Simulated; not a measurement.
Molecular dynamics of SnH$_{5}$SeF (part 1 of 3)

The run: molecular dynamics of SnH$_{5}$SeF. Method and program: RKS BHLYP/def2-SVP.

It belongs to a series of runs on one base structure; here: dynamics from the highest image of the converged band.

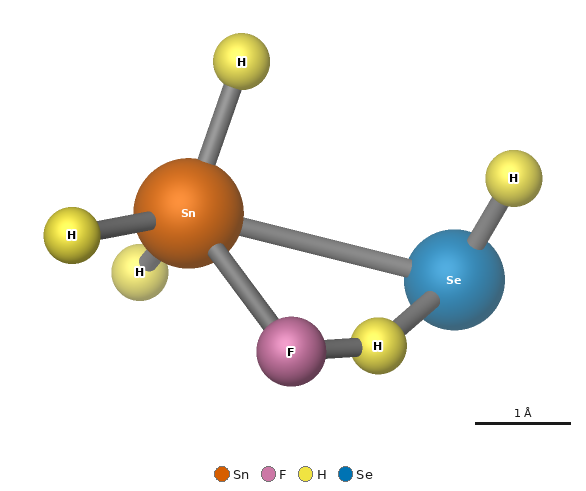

Fig. 1: The starting structure (ball-and-stick view, seen at a tilt). Sticks mark near contacts.

Input
```yaml
crystal:
  periodic: [false, false, false]
  atoms:
    - { symbol: Sn, position_ang: [-0.789406, -0.665725, -0.243969] }
    - { symbol: F, position_ang: [1.346455, -0.715208, -0.481316] }
    - { symbol: H, position_ang: [-0.693951, -2.343229, -0.565044] }
    - { symbol: H, position_ang: [-1.354506, -0.448771, 1.340791] }
    - { symbol: H, position_ang: [-1.556782, 0.116747, -1.536255] }
    - { symbol: H, position_ang: [1.454748, 0.397634, -0.258423] }
    - { symbol: Se, position_ang: [0.713954, 1.930518, 0.15293] }
    - { symbol: H, position_ang: [0.879489, 1.728036, 1.591388] }
basis:
  gaussian: { orbitals: def2-SVP }
hamiltonian:
  xc: { name: BHLYP }
md:
  timestep: 0.5
  n_steps: 200
  ensemble: nve
  temperature: 300.0
  initial_velocities: maxwell_boltzmann
  seed: 2991
```

Run as:
```bash
dft run input.yaml --threads 2 --pin off --max-ram 3072MiB --backend cpu --events-out ev --progress --plain --runs-dir out
```

The program's output
```
Engine: dft, aarch64-unknown-linux-gnu
Functional definition: BHLYP
  parameter a = 0.5
  exchange = (1 - a)*b88_x + a*exact_x
  correlation = lyp_c
1113 factors; integrals over basis functions are off by at most 3.5e-4 eV
mean field evaluation 1: about -73963.4380 eV, gradient 2.7e1 eV
mean field evaluation 2: about -73963.1870 eV, gradient 3.2e1 eV
mean field evaluation 4: about -73964.7085 eV, gradient 1.1e0 eV
mean field evaluation 8: about -73964.7552 eV, gradient 1.6e-2 eV
mean field -73964.75520132 eV, -2718.1546185366 hartree, gradient 6.7e-5 eV, S^2 0.000000; 0 other end points of the search recorded, 0 dependent functions left out
the calculation of the forces begins
reference -73964.75537131 eV, -2718.1546247837 hartree; 35, 35 occupied and 62, 62 virtual orbitals, 1113 factors
md step     0: t =     0.00 fs  T =   300.0 K  F+E_penalty+E_count = -73964.75520132 eV  E_kin = 0.232668 eV  conserved = -73964.52253332 eV  (25 SCF iters)
these checks for a lower state are left out or cut short: starts, cluster_reference, orbital_swaps, neighbouring_geometries, increment
1113 factors; integrals over basis functions are off by at most 3.5e-4 eV
mean field evaluation 16: about -73964.7086 eV, gradient 9.2e-1 eV
mean field -73964.75370761 eV, -2718.1545636440 hartree, gradient 1.3e-5 eV, S^2 0.000000; 0 other end points of the search recorded, 0 dependent functions left out
the calculation of the forces begins
reference -73964.75387750 eV, -2718.1545698872 hartree; 35, 35 occupied and 62, 62 virtual orbitals, 1113 factors
md step     1: t =     0.50 fs  T =   298.1 K  F+E_penalty+E_count = -73964.75370761 eV  E_kin = 0.231184 eV  conserved = -73964.52252343 eV  (33 SCF iters)
[... from here on the SCF iterations and repeated set-up lines of each step are left out, up to the last step ...]
md step     2: t =     1.00 fs  T =   292.6 K  F+E_penalty+E_count = -73964.74941813 eV  E_kin = 0.226923 eV  conserved = -73964.52249543 eV  (33 SCF iters)
md step     3: t =     1.50 fs  T =   284.1 K  F+E_penalty+E_count = -73964.74277455 eV  E_kin = 0.220322 eV  conserved = -73964.52245268 eV  (33 SCF iters)
md step     4: t =     2.00 fs  T =   273.4 K  F+E_penalty+E_count = -73964.73445057 eV  E_kin = 0.212049 eV  conserved = -73964.52240138 eV  (31 SCF iters)
md step     5: t =     2.50 fs  T =   261.6 K  F+E_penalty+E_count = -73964.72525530 eV  E_kin = 0.202906 eV  conserved = -73964.52234910 eV  (32 SCF iters)
md step     6: t =     3.00 fs  T =   249.8 K  F+E_penalty+E_count = -73964.71601114 eV  E_kin = 0.193707 eV  conserved = -73964.52230414 eV  (25 SCF iters)
md step     7: t =     3.50 fs  T =   238.7 K  F+E_penalty+E_count = -73964.70742674 eV  E_kin = 0.185154 eV  conserved = -73964.52227309 eV  (25 SCF iters)
md step     8: t =     4.00 fs  T =   229.2 K  F+E_penalty+E_count = -73964.69999455 eV  E_kin = 0.177735 eV  conserved = -73964.52225965 eV  (25 SCF iters)
md step     9: t =     4.50 fs  T =   221.4 K  F+E_penalty+E_count = -73964.69393448 eV  E_kin = 0.171671 eV  conserved = -73964.52226357 eV  (25 SCF iters)
md step    10: t =     5.00 fs  T =   215.2 K  F+E_penalty+E_count = -73964.68919697 eV  E_kin = 0.166916 eV  conserved = -73964.52228081 eV  (25 SCF iters)
md step    11: t =     5.50 fs  T =   210.5 K  F+E_penalty+E_count = -73964.68552282 eV  E_kin = 0.163218 eV  conserved = -73964.52230503 eV  (25 SCF iters)
md step    12: t =     6.00 fs  T =   206.6 K  F+E_penalty+E_count = -73964.68254253 eV  E_kin = 0.160213 eV  conserved = -73964.52232910 eV  (32 SCF iters)
md step    13: t =     6.50 fs  T =   203.1 K  F+E_penalty+E_count = -73964.67988963 eV  E_kin = 0.157544 eV  conserved = -73964.52234578 eV  (32 SCF iters)
md step    14: t =     7.00 fs  T =   199.8 K  F+E_penalty+E_count = -73964.67730621 eV  E_kin = 0.154956 eV  conserved = -73964.52235070 eV  (33 SCF iters)
md step    15: t =     7.50 fs  T =   196.5 K  F+E_penalty+E_count = -73964.67471516 eV  E_kin = 0.152373 eV  conserved = -73964.52234177 eV  (33 SCF iters)
md step    16: t =     8.00 fs  T =   193.3 K  F+E_penalty+E_count = -73964.67225420 eV  E_kin = 0.149935 eV  conserved = -73964.52231952 eV  (32 SCF iters)
md step    17: t =     8.50 fs  T =   190.8 K  F+E_penalty+E_count = -73964.67026987 eV  E_kin = 0.147983 eV  conserved = -73964.52228690 eV  (26 SCF iters)
md step    18: t =     9.00 fs  T =   189.6 K  F+E_penalty+E_count = -73964.66927734 eV  E_kin = 0.147030 eV  conserved = -73964.52224724 eV  (32 SCF iters)
md step    19: t =     9.50 fs  T =   190.4 K  F+E_penalty+E_count = -73964.66990103 eV  E_kin = 0.147695 eV  conserved = -73964.52220572 eV  (33 SCF iters)
md step    20: t =    10.00 fs  T =   194.2 K  F+E_penalty+E_count = -73964.67279866 eV  E_kin = 0.150631 eV  conserved = -73964.52216784 eV  (33 SCF iters)
md step    21: t =    10.50 fs  T =   201.7 K  F+E_penalty+E_count = -73964.67857991 eV  E_kin = 0.156440 eV  conserved = -73964.52213954 eV  (33 SCF iters)
md step    22: t =    11.00 fs  T =   213.5 K  F+E_penalty+E_count = -73964.68771917 eV  E_kin = 0.165592 eV  conserved = -73964.52212749 eV  (33 SCF iters)
md step    23: t =    11.50 fs  T =   229.9 K  F+E_penalty+E_count = -73964.70045937 eV  E_kin = 0.178320 eV  conserved = -73964.52213922 eV  (33 SCF iters)
md step    24: t =    12.00 fs  T =   250.8 K  F+E_penalty+E_count = -73964.71670357 eV  E_kin = 0.194519 eV  conserved = -73964.52218424 eV  (33 SCF iters)
md step    25: t =    12.50 fs  T =   275.4 K  F+E_penalty+E_count = -73964.73588981 eV  E_kin = 0.213618 eV  conserved = -73964.52227227 eV  (33 SCF iters)
md step    26: t =    13.00 fs  T =   302.3 K  F+E_penalty+E_count = -73964.75686338 eV  E_kin = 0.234453 eV  conserved = -73964.52241009 eV  (33 SCF iters)
md step    27: t =    13.50 fs  T =   329.0 K  F+E_penalty+E_count = -73964.77778989 eV  E_kin = 0.255190 eV  conserved = -73964.52259967 eV  (33 SCF iters)
md step    28: t =    14.00 fs  T =   352.5 K  F+E_penalty+E_count = -73964.79617403 eV  E_kin = 0.273349 eV  conserved = -73964.52282547 eV  (33 SCF iters)
md step    29: t =    14.50 fs  T =   368.8 K  F+E_penalty+E_count = -73964.80911359 eV  E_kin = 0.286065 eV  conserved = -73964.52304869 eV  (32 SCF iters)
md step    30: t =    15.00 fs  T =   374.8 K  F+E_penalty+E_count = -73964.81389576 eV  E_kin = 0.290692 eV  conserved = -73964.52320331 eV  (32 SCF iters)
md step    31: t =    15.50 fs  T =   368.5 K  F+E_penalty+E_count = -73964.80896942 eV  E_kin = 0.285761 eV  conserved = -73964.52320889 eV  (33 SCF iters)
md step    32: t =    16.00 fs  T =   350.8 K  F+E_penalty+E_count = -73964.79508844 eV  E_kin = 0.272084 eV  conserved = -73964.52300466 eV  (33 SCF iters)
md step    33: t =    16.50 fs  T =   326.9 K  F+E_penalty+E_count = -73964.77610686 eV  E_kin = 0.253506 eV  conserved = -73964.52260065 eV  (25 SCF iters)
md step    34: t =    17.00 fs  T =   305.1 K  F+E_penalty+E_count = -73964.75870234 eV  E_kin = 0.236590 eV  conserved = -73964.52211269 eV  (32 SCF iters)
md step    35: t =    17.50 fs  T =   295.0 K  F+E_penalty+E_count = -73964.75056634 eV  E_kin = 0.228829 eV  conserved = -73964.52173749 eV  (33 SCF iters)
md step    36: t =    18.00 fs  T =   304.1 K  F+E_penalty+E_count = -73964.75747714 eV  E_kin = 0.235821 eV  conserved = -73964.52165647 eV  (32 SCF iters)
md step    37: t =    18.50 fs  T =   333.6 K  F+E_penalty+E_count = -73964.78066736 eV  E_kin = 0.258746 eV  conserved = -73964.52192092 eV  (33 SCF iters)
md step    38: t =    19.00 fs  T =   378.6 K  F+E_penalty+E_count = -73964.81608096 eV  E_kin = 0.293658 eV  conserved = -73964.52242297 eV  (33 SCF iters)
md step    39: t =    19.50 fs  T =   429.4 K  F+E_penalty+E_count = -73964.85599074 eV  E_kin = 0.333030 eV  conserved = -73964.52296103 eV  (33 SCF iters)
md step    40: t =    20.00 fs  T =   475.3 K  F+E_penalty+E_count = -73964.89198829 eV  E_kin = 0.368631 eV  conserved = -73964.52335740 eV  (33 SCF iters)
md step    41: t =    20.50 fs  T =   508.2 K  F+E_penalty+E_count = -73964.91769034 eV  E_kin = 0.394162 eV  conserved = -73964.52352837 eV  (33 SCF iters)
md step    42: t =    21.00 fs  T =   524.3 K  F+E_penalty+E_count = -73964.93009585 eV  E_kin = 0.406611 eV  conserved = -73964.52348453 eV  (33 SCF iters)
md step    43: t =    21.50 fs  T =   523.8 K  F+E_penalty+E_count = -73964.92953154 eV  E_kin = 0.406242 eV  conserved = -73964.52328945 eV  (33 SCF iters)
md step    44: t =    22.00 fs  T =   510.3 K  F+E_penalty+E_count = -73964.91875360 eV  E_kin = 0.395736 eV  conserved = -73964.52301737 eV  (32 SCF iters)
md step    45: t =    22.50 fs  T =   488.8 K  F+E_penalty+E_count = -73964.90183238 eV  E_kin = 0.379104 eV  conserved = -73964.52272868 eV  (33 SCF iters)
md step    46: t =    23.00 fs  T =   465.1 K  F+E_penalty+E_count = -73964.88320529 eV  E_kin = 0.360741 eV  conserved = -73964.52246387 eV  (32 SCF iters)
md step    47: t =    23.50 fs  T =   444.5 K  F+E_penalty+E_count = -73964.86701881 eV  E_kin = 0.344773 eV  conserved = -73964.52224579 eV  (33 SCF iters)
md step    48: t =    24.00 fs  T =   431.5 K  F+E_penalty+E_count = -73964.85673001 eV  E_kin = 0.334643 eV  conserved = -73964.52208693 eV  (33 SCF iters)
md step    49: t =    24.50 fs  T =   429.2 K  F+E_penalty+E_count = -73964.85487736 eV  E_kin = 0.332883 eV  conserved = -73964.52199484 eV  (27 SCF iters)
md step    50: t =    25.00 fs  T =   439.6 K  F+E_penalty+E_count = -73964.86293889 eV  E_kin = 0.340963 eV  conserved = -73964.52197578 eV  (33 SCF iters)
md step    51: t =    25.50 fs  T =   463.1 K  F+E_penalty+E_count = -73964.88122222 eV  E_kin = 0.359186 eV  conserved = -73964.52203620 eV  (33 SCF iters)
md step    52: t =    26.00 fs  T =   498.5 K  F+E_penalty+E_count = -73964.90876439 eV  E_kin = 0.386582 eV  conserved = -73964.52218199 eV  (33 SCF iters)
md step    53: t =    26.50 fs  T =   542.6 K  F+E_penalty+E_count = -73964.94325420 eV  E_kin = 0.420839 eV  conserved = -73964.52241520 eV  (33 SCF iters)
md step    54: t =    27.00 fs  T =   590.9 K  F+E_penalty+E_count = -73964.98103041 eV  E_kin = 0.458303 eV  conserved = -73964.52272764 eV  (33 SCF iters)
md step    55: t =    27.50 fs  T =   637.2 K  F+E_penalty+E_count = -73965.01725395 eV  E_kin = 0.494163 eV  conserved = -73964.52309061 eV  (32 SCF iters)
md step    56: t =    28.00 fs  T =   674.3 K  F+E_penalty+E_count = -73965.04639677 eV  E_kin = 0.522950 eV  conserved = -73964.52344672 eV  (32 SCF iters)
md step    57: t =    28.50 fs  T =   695.6 K  F+E_penalty+E_count = -73965.06317268 eV  E_kin = 0.539468 eV  conserved = -73964.52370475 eV  (31 SCF iters)
md step    58: t =    29.00 fs  T =   696.5 K  F+E_penalty+E_count = -73965.06394941 eV  E_kin = 0.540197 eV  conserved = -73964.52375247 eV  (32 SCF iters)
md step    59: t =    29.50 fs  T =   676.8 K  F+E_penalty+E_count = -73965.04841575 eV  E_kin = 0.524917 eV  conserved = -73964.52349922 eV  (32 SCF iters)
md step    60: t =    30.00 fs  T =   642.0 K  F+E_penalty+E_count = -73965.02083982 eV  E_kin = 0.497893 eV  conserved = -73964.52294707 eV  (32 SCF iters)
md step    61: t =    30.50 fs  T =   603.0 K  F+E_penalty+E_count = -73964.98990071 eV  E_kin = 0.467655 eV  conserved = -73964.52224537 eV  (32 SCF iters)
md step    62: t =    31.00 fs  T =   573.4 K  F+E_penalty+E_count = -73964.96634260 eV  E_kin = 0.444672 eV  conserved = -73964.52167071 eV  (33 SCF iters)
md step    63: t =    31.50 fs  T =   563.9 K  F+E_penalty+E_count = -73964.95885171 eV  E_kin = 0.437362 eV  conserved = -73964.52149013 eV  (32 SCF iters)
md step    64: t =    32.00 fs  T =   578.1 K  F+E_penalty+E_count = -73964.97013719 eV  E_kin = 0.448344 eV  conserved = -73964.52179328 eV  (33 SCF iters)
md step    65: t =    32.50 fs  T =   610.1 K  F+E_penalty+E_count = -73964.99563046 eV  E_kin = 0.473202 eV  conserved = -73964.52242801 eV  (33 SCF iters)
md step    66: t =    33.00 fs  T =   648.0 K  F+E_penalty+E_count = -73965.02568861 eV  E_kin = 0.502582 eV  conserved = -73964.52310700 eV  (25 SCF iters)
md step    67: t =    33.50 fs  T =   678.5 K  F+E_penalty+E_count = -73965.04982586 eV  E_kin = 0.526247 eV  conserved = -73964.52357898 eV  (32 SCF iters)
md step    68: t =    34.00 fs  T =   692.1 K  F+E_penalty+E_count = -73965.06050134 eV  E_kin = 0.536765 eV  conserved = -73964.52373614 eV  (33 SCF iters)
md step    69: t =    34.50 fs  T =   685.0 K  F+E_penalty+E_count = -73965.05487713 eV  E_kin = 0.531270 eV  conserved = -73964.52360709 eV  (33 SCF iters)
md step    70: t =    35.00 fs  T =   659.2 K  F+E_penalty+E_count = -73965.03453809 eV  E_kin = 0.511246 eV  conserved = -73964.52329166 eV  (33 SCF iters)
md step    71: t =    35.50 fs  T =   620.4 K  F+E_penalty+E_count = -73965.00407003 eV  E_kin = 0.481171 eV  conserved = -73964.52289882 eV  (33 SCF iters)
md step    72: t =    36.00 fs  T =   576.2 K  F+E_penalty+E_count = -73964.96941700 eV  E_kin = 0.446904 eV  conserved = -73964.52251344 eV  (33 SCF iters)
md step    73: t =    36.50 fs  T =   534.3 K  F+E_penalty+E_count = -73964.93654444 eV  E_kin = 0.414355 eV  conserved = -73964.52218904 eV  (33 SCF iters)
md step    74: t =    37.00 fs  T =   501.1 K  F+E_penalty+E_count = -73964.91055886 eV  E_kin = 0.388606 eV  conserved = -73964.52195258 eV  (33 SCF iters)
md step    75: t =    37.50 fs  T =   481.5 K  F+E_penalty+E_count = -73964.89522991 eV  E_kin = 0.373416 eV  conserved = -73964.52181369 eV  (25 SCF iters)
md step    76: t =    38.00 fs  T =   478.4 K  F+E_penalty+E_count = -73964.89279186 eV  E_kin = 0.371019 eV  conserved = -73964.52177294 eV  (26 SCF iters)
md step    77: t =    38.50 fs  T =   492.7 K  F+E_penalty+E_count = -73964.90390853 eV  E_kin = 0.382082 eV  conserved = -73964.52182613 eV  (25 SCF iters)
md step    78: t =    39.00 fs  T =   523.2 K  F+E_penalty+E_count = -73964.92772266 eV  E_kin = 0.405755 eV  conserved = -73964.52196808 eV  (26 SCF iters)
md step    79: t =    39.50 fs  T =   567.0 K  F+E_penalty+E_count = -73964.96193964 eV  E_kin = 0.439746 eV  conserved = -73964.52219365 eV  (26 SCF iters)
md step    80: t =    40.00 fs  T =   619.5 K  F+E_penalty+E_count = -73965.00293501 eV  E_kin = 0.480440 eV  conserved = -73964.52249483 eV  (31 SCF iters)
md step    81: t =    40.50 fs  T =   674.4 K  F+E_penalty+E_count = -73965.04592114 eV  E_kin = 0.523066 eV  conserved = -73964.52285563 eV  (32 SCF iters)
md step    82: t =    41.00 fs  T =   724.7 K  F+E_penalty+E_count = -73965.08525590 eV  E_kin = 0.562013 eV  conserved = -73964.52324289 eV  (32 SCF iters)
md step    83: t =    41.50 fs  T =   762.6 K  F+E_penalty+E_count = -73965.11502441 eV  E_kin = 0.591429 eV  conserved = -73964.52359545 eV  (24 SCF iters)
md step    84: t =    42.00 fs  T =   781.6 K  F+E_penalty+E_count = -73965.13003240 eV  E_kin = 0.606210 eV  conserved = -73964.52382235 eV  (31 SCF iters)
md step    85: t =    42.50 fs  T =   778.0 K  F+E_penalty+E_count = -73965.12722974 eV  E_kin = 0.603417 eV  conserved = -73964.52381271 eV  (32 SCF iters)
md step    86: t =    43.00 fs  T =   752.8 K  F+E_penalty+E_count = -73965.10732727 eV  E_kin = 0.583838 eV  conserved = -73964.52348958 eV  (32 SCF iters)
md step    87: t =    43.50 fs  T =   713.0 K  F+E_penalty+E_count = -73965.07587369 eV  E_kin = 0.553004 eV  conserved = -73964.52286966 eV  (31 SCF iters)
md step    88: t =    44.00 fs  T =   671.4 K  F+E_penalty+E_count = -73965.04279870 eV  E_kin = 0.520673 eV  conserved = -73964.52212545 eV  (32 SCF iters)
md step    89: t =    44.50 fs  T =   642.3 K  F+E_penalty+E_count = -73965.01968041 eV  E_kin = 0.498133 eV  conserved = -73964.52154723 eV  (31 SCF iters)
md step    90: t =    45.00 fs  T =   636.9 K  F+E_penalty+E_count = -73965.01535159 eV  E_kin = 0.493947 eV  conserved = -73964.52140437 eV  (24 SCF iters)
md step    91: t =    45.50 fs  T =   657.9 K  F+E_penalty+E_count = -73965.03198290 eV  E_kin = 0.510222 eV  conserved = -73964.52176061 eV  (24 SCF iters)
md step    92: t =    46.00 fs  T =   698.5 K  F+E_penalty+E_count = -73965.06412485 eV  E_kin = 0.541692 eV  conserved = -73964.52243239 eV  (31 SCF iters)
md step    93: t =    46.50 fs  T =   745.6 K  F+E_penalty+E_count = -73965.10134861 eV  E_kin = 0.578223 eV  conserved = -73964.52312580 eV  (31 SCF iters)
md step    94: t =    47.00 fs  T =   785.4 K  F+E_penalty+E_count = -73965.13269311 eV  E_kin = 0.609100 eV  conserved = -73964.52359350 eV  (32 SCF iters)
md step    95: t =    47.50 fs  T =   808.0 K  F+E_penalty+E_count = -73965.15043319 eV  E_kin = 0.626673 eV  conserved = -73964.52376028 eV  (32 SCF iters)
md step    96: t =    48.00 fs  T =   809.6 K  F+E_penalty+E_count = -73965.15156271 eV  E_kin = 0.627927 eV  conserved = -73964.52363580 eV  (31 SCF iters)
md step    97: t =    48.50 fs  T =   791.8 K  F+E_penalty+E_count = -73965.13742418 eV  E_kin = 0.614083 eV  conserved = -73964.52334120 eV  (32 SCF iters)
md step    98: t =    49.00 fs  T =   759.7 K  F+E_penalty+E_count = -73965.11214909 eV  E_kin = 0.589168 eV  conserved = -73964.52298146 eV  (32 SCF iters)
md step    99: t =    49.50 fs  T =   720.1 K  F+E_penalty+E_count = -73965.08108089 eV  E_kin = 0.558448 eV  conserved = -73964.52263256 eV  (26 SCF iters)
md step   100: t =    50.00 fs  T =   679.8 K  F+E_penalty+E_count = -73965.04956664 eV  E_kin = 0.527229 eV  conserved = -73964.52233732 eV  (28 SCF iters)
md step   101: t =    50.50 fs  T =   644.8 K  F+E_penalty+E_count = -73965.02223199 eV  E_kin = 0.500118 eV  conserved = -73964.52211369 eV  (25 SCF iters)
md step   102: t =    51.00 fs  T =   619.8 K  F+E_penalty+E_count = -73965.00263477 eV  E_kin = 0.480668 eV  conserved = -73964.52196644 eV  (28 SCF iters)
md step   103: t =    51.50 fs  T =   607.6 K  F+E_penalty+E_count = -73964.99313821 eV  E_kin = 0.471242 eV  conserved = -73964.52189628 eV  (27 SCF iters)
md step   104: t =    52.00 fs  T =   609.8 K  F+E_penalty+E_count = -73964.99487006 eV  E_kin = 0.472966 eV  conserved = -73964.52190447 eV  (27 SCF iters)
md step   105: t =    52.50 fs  T =   626.2 K  F+E_penalty+E_count = -73965.00768795 eV  E_kin = 0.485693 eV  conserved = -73964.52199539 eV  (28 SCF iters)
md step   106: t =    53.00 fs  T =   654.9 K  F+E_penalty+E_count = -73965.03012042 eV  E_kin = 0.507946 eV  conserved = -73964.52217420 eV  (28 SCF iters)
md step   107: t =    53.50 fs  T =   692.2 K  F+E_penalty+E_count = -73965.05931344 eV  E_kin = 0.536872 eV  conserved = -73964.52244167 eV  (27 SCF iters)
```

Timing: the BHLYP/def2-SVP dynamics run behind this (8 atoms in its input) needed 17 min of wall time on 2 threads of Arm Neoverse N1, with a peak memory of 0.23 GiB. The host was shared, so the time is rough. The program was a development build.
